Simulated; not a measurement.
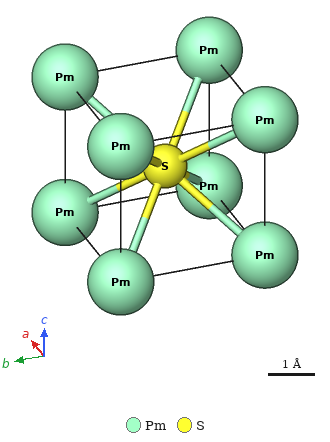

*The structure as given in the input (ball-and-stick view of the cell of the calculation, seen at an oblique angle). An atom can appear more than once, as a periodic image.*

Near neighbours in the periodic cell (some may lie outside the picture): Pm has 8 S at 2.93 Å; S has 8 Pm at 2.93 Å.

## PmS: single-point calculation

PmS (Pm-3m, 2 atoms in the cell), computed with DFT PBE+U+J, spin-orbit coupling, plane waves, PAW, U = 8 eV, J = 0.7 eV on Pm atom 1 f.

The structure was built on a prototype by a generator; it need not be a known phase. The run did not end well. It belongs to a series of runs on one base structure; here: random orbitals: random, high filling.

Output:
```
Warning: crystal.symmetry: narrowed to the stabiliser of the occupation matrices — unitary ops 4 → 2, anti-unitary 4 → 0; lowered by the specified shell (site 0, l: f); largest admitted image defect 1.6e-16, smallest excluded 2.3e-1 — at a splitting's scale: the group the occupation matrices' own texture admits
Warning: output.stress: scf.convergence.dr2_threshold = 1e-7 eV (the SCF's general default) is looser than the 2e-10 eV advised for a printed stress (1e-10 eV for each atom of the cell: 2). What an SCF threshold leaves in a stress goes as its square root, and in the free energy as the threshold itself, and one threshold admits the most on a small cell: of the crystals measured, under no hybrid functional and no lock of the moments, on runs that ended without the residual-converged pass, on stresses that held no estimate of that error, the worst erred by over 100 MPa in a component at 1e-7 eV an atom and by under 5 at 1e-10. Set scf.convergence.dr2_threshold to 2e-10 eV or tighter. The threshold is an SCF's pass mark: one that does not reach it within its budget of iterations ends unconverged, or closes short of it on a stop that the run arms, and scf.convergence.dr2_threshold's page says what that costs each kind of run
[file] this Pm record was made without spin-orbit coupling; `kind: paw_fr` adds it as the record is read, from Dirac's equation in the record's own atom, whose core, if it has one, the run makes anew. Of the levels of its occupied shells there the farthest stands 0.1 meV from Dirac's. The smallest eigenvalue of the overlap operator is 0.90 of the record's own where it falls most (a record is refused under 0.4). Made by another construction than the usual one (theory page, A scalar-relativistic PAW file under spin-orbit coupling): l = 1, j = 1/2 (softer than the usual ones). Its core relaxation uses linear combinations of the record's partial waves. In the norm weighted by the core density, the largest difference between a combination and its j-resolved wave is 33.2 % of the wave's norm, and the squared difference is 11.00 % of the squared norm (a record is refused if the latter exceeds 50 %). These figures do not bound the error of the energy that core relaxation gains (theory page, Core relaxation under spin–orbit coupling). Subtract no energies of this run and one that reads the element another way.
Pm: projections on atomic orbitals take those of the free atom [Kr 4d10] 4f5 5s2 5p6 5d0 6s2, of charge +0.00 (hamiltonian.pseudopotentials.projection_atoms); the dataset's partial waves leave at most 2.7e-5 of an orbital's norm unspanned inside its sphere
S: projections on atomic orbitals take those of the free atom [Ne] 3s2 3p4, of charge +0.00 (hamiltonian.pseudopotentials.projection_atoms); the dataset's partial waves leave at most 1.5e-11 of an orbital's norm unspanned inside its sphere
band count auto-derived: 38, from the close of a first SCF at 30 (N_el = 21.0; filled up to band 21; 30 by the electrons, moments and atoms)
Engine: dft, aarch64-unknown-linux-gnu
Pseudopotentials: kind: paw_fr
Pseudopotential: Pm, paw, valence charge 15, recommended cutoff 590 eV (normal), Pm.paw
Pseudopotential: S, paw_fr, valence charge 6, recommended cutoff 420 eV (normal), S.paw#standard-fr
Functional definition: PBE
  parameter kappa = 0.804
  parameter beta = 0.06672455060314922
  exchange = pbe_x(kappa = kappa, mu = beta*pi^2/3)
  correlation = pbe_c(beta = beta)
Crystal: 2 atoms, lattice volume = 38.595 Å³
Basis set: ecut = 600 eV, 1309 PW (Γ), exchange–correlation on 64×64×64 points (8 copies of the dense FFT grid, shifted against one another)
Bands: 30, of which v1, the nominal top of the filled ones, is band 21 counted from 1 (20 counted from 0)
Symmetry: 2 space group operations
k-points: 112 of 216
Projection manifold: j_resolved (fully-relativistic pseudo-atomic orbitals)
Non-local potential: Pm, projectors of the file, resolved by j, l = 0: 3, l = 1: 6, l = 2: 6, l = 3: 8
Non-local potential: S, projectors of the file, l = 0: 2, l = 1: 4, l = 2: 4
PAW form: soft (Blöchl's): semilocal exchange-correlation on the pseudo side does not see the compensation charge
PAW one-centre angular grid: Pm, 590 points (default); XC on 160 Gauss nodes
PAW one-centre angular grid: S, 110 points (default); XC on 64 Gauss nodes
Initial density: superposition of atomic densities (chi_scale 0.1, normalization cell)
Starting moments: Σ|m| = 4 μB on 1 of 2 sites
Initial wavefunctions: pseudopotential atomic-orbital guess
Cores: held in this SCF; they relax later in the solve
Functional: x = pbe(κ = 0.804, μ = 0.2195149727645171), c = pbe(β = 0.06672455060314922)
SCF iter   1: F=—  HF=-8677.677595 eV  |F-HF|=—  |Δ(HF+E_count)|=         —  Δρ=2.78e-1  dr2=1.86e0  dr2_m=1.34e1  ethr=3.10e-3  |M|=4.72e0 ∫|m|=4.80e0 μB  |m|>n=0.0e0 m-floor=0.0e0 τ_xc=1.9e-15 mc-row=0.0e0  β_m=1.00  ⟨swp⟩=6.0  Hψ=18062  notcnv=0  defer=17
preconditioner: auto → none  [insulator: Δε(μ)=0.077 eV  Ē_g=12.634 eV  σ=0.050 eV  W_gap=0.58  n_scr=6 (ndim 8)  ℏωp=26.1 eV  f_vac=0.000  D(μ)=0.24/eV (n_scr^D=0)  ε∞_Penn≈5.3]
SCF iter   2: F=—  HF=-8677.109597 eV  |F-HF|=—  |Δ(HF+E_count)|=   5.68e-1  Δρ=1.07e-1  dr2=2.57e-1  dr2_m=3.40e-1  ethr=3.10e-3  |M|=4.72e0 ∫|m|=4.81e0 μB  |m|>n=0.0e0 m-floor=0.0e0 τ_xc=7.7e-3 mc-row=0.0e0  β_m=1.00  ⟨swp⟩=3.4  Hψ=7876  notcnv=0  defer=374
SCF iter   3: F=—  HF=-8677.844155 eV  |F-HF|=—  |Δ(HF+E_count)|=   7.35e-1  Δρ=6.59e-2  dr2=8.91e-2  dr2_m=1.36e-1  ethr=1.22e-3  |M|=4.72e0 ∫|m|=4.81e0 μB  |m|>n=0.0e0 m-floor=0.0e0 τ_xc=1.5e-2 mc-row=0.0e0  β_m=1.00  ⟨swp⟩=2.3  Hψ=5946  notcnv=0  defer=403
SCF iter   4: F=—  HF=-8678.209122 eV  |F-HF|=—  |Δ(HF+E_count)|=   3.65e-1  Δρ=1.09e-2  dr2=1.22e-2  dr2_m=4.67e-3  ethr=4.24e-4  |M|=4.72e0 ∫|m|=4.81e0 μB  |m|>n=0.0e0 m-floor=0.0e0 τ_xc=5.6e-2 mc-row=0.0e0  β_m=1.00  ⟨swp⟩=4.1  Hψ=6154  notcnv=0  defer=398
SCF iter   5: F=—  HF=-8678.443894 eV  |F-HF|=—  |Δ(HF+E_count)|=   2.35e-1  Δρ=6.63e-3  dr2=8.20e-3  dr2_m=4.36e-3  ethr=5.79e-5  |M|=4.72e0 ∫|m|=4.81e0 μB  |m|>n=0.0e0 m-floor=0.0e0 τ_xc=4.5e-2 mc-row=0.0e0  β_m=1.00  ⟨swp⟩=2.3  Hψ=7092  notcnv=0  defer=422
SCF iter   6: F=—  HF=-8678.561194 eV  |F-HF|=—  |Δ(HF+E_count)|=   1.17e-1  Δρ=1.81e-3  dr2=1.37e-4  dr2_m=5.60e-4  ethr=3.91e-5  |M|=4.72e0 ∫|m|=4.81e0 μB  |m|>n=0.0e0 m-floor=0.0e0 τ_xc=3.0e-2 mc-row=0.0e0  β_m=1.00  ⟨swp⟩=2.4  Hψ=5895  notcnv=0  defer=420
Mixer restart at iter 6: flushing history
SCF iter   7: F=—  HF=-8678.748245 eV  |F-HF|=—  |Δ(HF+E_count)|=         —  Δρ=9.69e-3  dr2=2.95e-3  dr2_m=9.29e-3  ethr=6.53e-7  |M|=4.72e0 ∫|m|=4.81e0 μB  |m|>n=0.0e0 m-floor=0.0e0 τ_xc=2.2e-2 mc-row=0.0e0  β_m=0.30  ⟨swp⟩=3.6  Hψ=6678  notcnv=0  defer=420
Mixer restart at iter 7: flushing history
spin-set hold released at iteration 7 (site moments contracting): the magnetisation degrees of freedom join the quasi-Newton model from the next iteration; the mixer history was flushed
SCF iter   8: F=—  HF=-8678.898288 eV  |F-HF|=—  |Δ(HF+E_count)|=   1.50e-1  Δρ=1.49e-2  dr2=6.64e-3  dr2_m=2.20e-2  ethr=6.53e-7  |M|=4.72e0 ∫|m|=4.81e0 μB  |m|>n=0.0e0 m-floor=0.0e0 τ_xc=1.7e-2 mc-row=0.0e0  β_m=0.65  ⟨swp⟩=3.2  Hψ=6962  notcnv=0  defer=446
SCF iter   9: F=—  HF=-8679.166705 eV  |F-HF|=—  |Δ(HF+E_count)|=         —  Δρ=2.06e-2  dr2=1.20e-2  dr2_m=4.38e-2  ethr=6.53e-7  |M|=4.71e0 ∫|m|=4.80e0 μB  |m|>n=0.0e0 m-floor=0.0e0 τ_xc=1.3e-2 mc-row=0.0e0  β_m=0.33  ⟨swp⟩=4.3  Hψ=9224  notcnv=0  defer=450
SCF iter  10: F=—  HF=-8679.410512 eV  |F-HF|=—  |Δ(HF+E_count)|=   2.44e-1  Δρ=1.44e-2  dr2=5.29e-3  dr2_m=2.22e-2  ethr=6.53e-7  |M|=4.70e0 ∫|m|=4.79e0 μB  |m|>n=0.0e0 m-floor=0.0e0 τ_xc=2.1e-2 mc-row=0.0e0  β_m=0.24  ⟨swp⟩=5.0  Hψ=11595  notcnv=0  defer=465
SCF iter  11: F=—  HF=-8679.703345 eV  |F-HF|=—  |Δ(HF+E_count)|=   2.93e-1  Δρ=1.05e-2  dr2=2.81e-3  dr2_m=1.33e-2  ethr=6.53e-7  |M|=4.69e0 ∫|m|=4.77e0 μB  |m|>n=0.0e0 m-floor=0.0e0 τ_xc=2.9e-2 mc-row=0.0e0  β_m=0.42  ⟨swp⟩=5.0  Hψ=11130  notcnv=0  defer=465
SCF iter  12: F=—  HF=-8679.964833 eV  |F-HF|=—  |Δ(HF+E_count)|=   2.61e-1  Δρ=1.04e-2  dr2=2.85e-3  dr2_m=1.23e-2  ethr=6.53e-7  |M|=4.66e0 ∫|m|=4.75e0 μB  |m|>n=0.0e0 m-floor=0.0e0 τ_xc=3.9e-2 mc-row=0.0e0  β_m=0.82  ⟨swp⟩=5.1  Hψ=12276  notcnv=0  defer=443
SCF iter  13: F=—  HF=-8680.065228 eV  |F-HF|=—  |Δ(HF+E_count)|=   1.00e-1  Δρ=1.14e-2  dr2=1.62e-2  dr2_m=1.39e-2  ethr=6.53e-7  |M|=4.64e0 ∫|m|=4.73e0 μB  |m|>n=0.0e0 m-floor=0.0e0 τ_xc=4.5e-2 mc-row=0.0e0  β_m=0.62  ⟨swp⟩=4.9  Hψ=10946  notcnv=0  defer=432
SCF iter  14: F=—  HF=-8680.198428 eV  |F-HF|=—  |Δ(HF+E_count)|=   1.33e-1  Δρ=9.07e-3  dr2=3.16e-3  dr2_m=1.03e-2  ethr=6.53e-7  |M|=4.59e0 ∫|m|=4.69e0 μB  |m|>n=0.0e0 m-floor=0.0e0 τ_xc=6.2e-2 mc-row=0.0e0  β_m=0.57  ⟨swp⟩=5.0  Hψ=11554  notcnv=0  defer=413
SCF iter  15: F=—  HF=-8680.241441 eV  |F-HF|=—  |Δ(HF+E_count)|=   4.30e-2  Δρ=8.00e-3  dr2=2.29e-3  dr2_m=9.64e-3  ethr=6.53e-7  |M|=4.53e0 ∫|m|=4.65e0 μB  |m|>n=0.0e0 m-floor=0.0e0 τ_xc=7.7e-2 mc-row=0.0e0  β_m=0.97  ⟨swp⟩=5.0  Hψ=11398  notcnv=0  defer=414
SCF iter  16: F=—  HF=-8680.265381 eV  |F-HF|=—  |Δ(HF+E_count)|=   2.39e-2  Δρ=5.13e-3  dr2=2.10e-3  dr2_m=4.02e-3  ethr=6.53e-7  |M|=4.53e0 ∫|m|=4.65e0 μB  |m|>n=0.0e0 m-floor=0.0e0 τ_xc=7.5e-2 mc-row=0.0e0  β_m=0.98  ⟨swp⟩=4.5  Hψ=9633  notcnv=0  defer=406
SCF iter  17: F=—  HF=-8680.251853 eV  |F-HF|=—  |Δ(HF+E_count)|=   1.35e-2  Δρ=9.18e-3  dr2=2.18e-3  dr2_m=1.04e-2  ethr=6.53e-7  |M|=4.53e0 ∫|m|=4.65e0 μB  |m|>n=0.0e0 m-floor=0.0e0 τ_xc=7.5e-2 mc-row=0.0e0  β_m=0.83  ⟨swp⟩=5.1  Hψ=10874  notcnv=0  defer=409  recentre
SCF iter  18: F=—  HF=-8680.317209 eV  |F-HF|=—  |Δ(HF+E_count)|=   6.54e-2  Δρ=6.06e-3  dr2=1.43e-3  dr2_m=4.83e-3  ethr=6.53e-7  |M|=4.47e0 ∫|m|=4.61e0 μB  |m|>n=0.0e0 m-floor=0.0e0 τ_xc=8.8e-2 mc-row=0.0e0  β_m=1.00  ⟨swp⟩=4.6  Hψ=9535  notcnv=0  defer=409
SCF iter  19: F=—  HF=-8680.362337 eV  |F-HF|=—  |Δ(HF+E_count)|=   4.51e-2  Δρ=5.82e-3  dr2=4.83e-4  dr2_m=4.53e-3  ethr=6.53e-7  |M|=4.40e0 ∫|m|=4.55e0 μB  |m|>n=0.0e0 m-floor=0.0e0 τ_xc=1.0e-1 mc-row=0.0e0  β_m=1.00  ⟨swp⟩=4.9  Hψ=9967  notcnv=0  defer=409
```

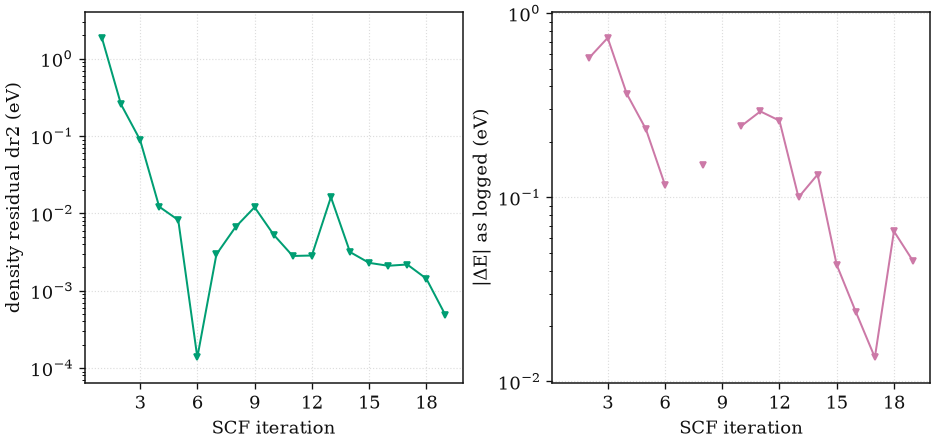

*Convergence of the self-consistent field: density residual dr2 and size of the energy change against the SCF iteration.*

The run ended after 19 iterations.

```
Error: SIGTERM received: cancelled by the caller after 19 completed SCF iterations
```

This output came from the following input.

Input:
```yaml
crystal:
  lattice:
    - [3.3794332, 0.0, 0.0]
    - [0.0, 3.3794332, 0.0]
    - [0.0, 0.0, 3.3794332]
  atoms:
    - { symbol: Pm, position: [0.0, 0.0, 0.0], spin: 4.0, spin_axis: [0.707107, 0.707107, 0.0] }
    - { symbol: S, position: [0.5, 0.5, 0.5] }
basis:
  ecutwfc: 600
  ecutrho_ratio: 5
kpoints:
  mp_grid: { grid: [6, 6, 6] }
hamiltonian:
  xc: pbe
  hubbard:
    sites:
      - { site: 0, l: f, u: 8.0, j: 0.7, starting_ns: [{ occupation_matrix: s0 }] }
    occupation_matrices:
      s0:
        spinor_matrix:
          - [[0.26744, 0.0], [0.07985, -0.04658], [-0.03669, -0.04501], [0.01645, -0.03285], [0.00055, 0.08064], [0.15723, 0.04797], [-0.01363, 0.09658], [0.17497, -0.17497], [0.02353, -0.0894], [-0.05778, -0.00588], [-0.01159, -0.03486], [0.05741, 0.05664], [0.14509, -0.07726], [0.05865, 0.07794]]
          - [[0.07985, 0.04658], [0.34606, 0.0], [0.087, 0.03425], [0.0476, -0.06594], [0.06078, 0.09356], [-0.05342, 0.012], [0.08272, -0.04874], [0.0894, -0.02353], [0.23056, -0.23056], [0.08573, -0.0373], [-0.01297, -0.08028], [0.10913, 0.02318], [-0.02929, 0.04626], [0.02402, -0.09296]]
          - [[-0.03669, 0.04501], [0.087, -0.03425], [0.39566, 0.0], [-0.07606, 0.09454], [-0.00877, -0.00775], [0.01904, -0.0782], [-0.05924, 0.01892], [0.00588, 0.05778], [0.0373, -0.08573], [0.26563, -0.26563], [0.01307, 0.12063], [-0.01168, 0.00072], [-0.04183, -0.06876], [-0.02851, 0.05527]]
          - [[0.01645, 0.03285], [0.0476, 0.06594], [-0.07606, -0.09454], [0.26822, 0.0], [-0.0289, 0.04756], [0.03117, -0.09879], [-0.0483, -0.13208], [0.03486, 0.01159], [0.08028, 0.01297], [-0.12063, -0.01307], [0.17552, -0.17552], [0.01319, 0.05406], [-0.04782, -0.0919], [-0.12755, -0.05924]]
          - [[0.00055, -0.08064], [0.06078, -0.09356], [-0.00877, 0.00775], [-0.0289, -0.04756], [0.08735, 0.0], [-0.03929, -0.01918], [0.05252, -0.02454], [-0.05664, -0.05741], [-0.02318, -0.10913], [-0.00072, 0.01168], [-0.05406, -0.01319], [0.04762, -0.04762], [-0.04134, 0.01422], [0.01978, -0.05449]]
          - [[0.15723, -0.04797], [-0.05342, -0.012], [0.01904, 0.0782], [0.03117, 0.09879], [-0.03929, 0.01918], [0.32703, 0.0], [-0.03012, -0.03906], [0.07726, -0.14509], [-0.04626, 0.02929], [0.06876, 0.04183], [0.0919, 0.04782], [-0.01422, 0.04134], [0.2171, -0.2171], [-0.04892, -0.00632]]
          - [[-0.01363, -0.09658], [0.08272, 0.04874], [-0.05924, -0.01892], [-0.0483, 0.13208], [0.05252, 0.02454], [-0.03012, 0.03906], [0.34825, 0.0], [-0.07794, -0.05865], [0.09296, -0.02402], [-0.05527, 0.02851], [0.05924, 0.12755], [0.05449, -0.01978], [0.00632, 0.04892], [0.2321, -0.2321]]
          - [[0.17497, 0.17497], [0.0894, 0.02353], [0.00588, -0.05778], [0.03486, -0.01159], [-0.05664, 0.05741], [0.07726, 0.14509], [-0.07794, 0.05865], [0.26744, 0.0], [0.07985, -0.04658], [-0.03669, -0.04501], [0.01645, -0.03285], [0.00055, 0.08064], [0.15723, 0.04797], [-0.01363, 0.09658]]
          - [[0.02353, 0.0894], [0.23056, 0.23056], [0.0373, 0.08573], [0.08028, -0.01297], [-0.02318, 0.10913], [-0.04626, -0.02929], [0.09296, 0.02402], [0.07985, 0.04658], [0.34606, 0.0], [0.087, 0.03425], [0.0476, -0.06594], [0.06078, 0.09356], [-0.05342, 0.012], [0.08272, -0.04874]]
          - [[-0.05778, 0.00588], [0.08573, 0.0373], [0.26563, 0.26563], [-0.12063, 0.01307], [-0.00072, -0.01168], [0.06876, -0.04183], [-0.05527, -0.02851], [-0.03669, 0.04501], [0.087, -0.03425], [0.39566, 0.0], [-0.07606, 0.09454], [-0.00877, -0.00775], [0.01904, -0.0782], [-0.05924, 0.01892]]
          - [[-0.01159, 0.03486], [-0.01297, 0.08028], [0.01307, -0.12063], [0.17552, 0.17552], [-0.05406, 0.01319], [0.0919, -0.04782], [0.05924, -0.12755], [0.01645, 0.03285], [0.0476, 0.06594], [-0.07606, -0.09454], [0.26822, 0.0], [-0.0289, 0.04756], [0.03117, -0.09879], [-0.0483, -0.13208]]
          - [[0.05741, -0.05664], [0.10913, -0.02318], [-0.01168, -0.00072], [0.01319, -0.05406], [0.04762, 0.04762], [-0.01422, -0.04134], [0.05449, 0.01978], [0.00055, -0.08064], [0.06078, -0.09356], [-0.00877, 0.00775], [-0.0289, -0.04756], [0.08735, 0.0], [-0.03929, -0.01918], [0.05252, -0.02454]]
          - [[0.14509, 0.07726], [-0.02929, -0.04626], [-0.04183, 0.06876], [-0.04782, 0.0919], [-0.04134, -0.01422], [0.2171, 0.2171], [0.00632, -0.04892], [0.15723, -0.04797], [-0.05342, -0.012], [0.01904, 0.0782], [0.03117, 0.09879], [-0.03929, 0.01918], [0.32703, 0.0], [-0.03012, -0.03906]]
          - [[0.05865, -0.07794], [0.02402, 0.09296], [-0.02851, -0.05527], [-0.12755, 0.05924], [0.01978, 0.05449], [-0.04892, 0.00632], [0.2321, 0.2321], [-0.01363, -0.09658], [0.08272, 0.04874], [-0.05924, -0.01892], [-0.0483, 0.13208], [0.05252, 0.02454], [-0.03012, 0.03906], [0.34825, 0.0]]
    ns_hold: { iters: 5 }
scf:
  occupations: { method: gaussian, width: 0.05 }
  lower_state_search: "off"
  max_iter: 150
output:
  forces: true
  stress: true
  eigenvalues: true
  populations: true
  hubbard: { sites: [{ site: 0, l: f }] }
magnetization:
  noncollinear: true
  spin_orbit: true
```

Launch command:
```bash
dft run input.yaml --threads 2 --pin off --max-ram 3072MiB --backend cpu --events-out ev --progress --plain --runs-dir out
```

What the run reported:

| quantity | value |
| --- | --- |
| outcome | stopped at the time limit |
| space group (tolerance 0.01 Å) | Pm-3m (221) |
| hardware | 2 threads of Arm Neoverse V2, 112 GiB of memory available, shared host |
| wall time | 91 s (CPU time 3 min) |
| peak memory | 1.3 GiB |

The run was cut off by its time limit, so the output is incomplete. Warnings of the run: the SCF threshold is looser than advised for the printed stress; the occupation matrices lower the symmetry.
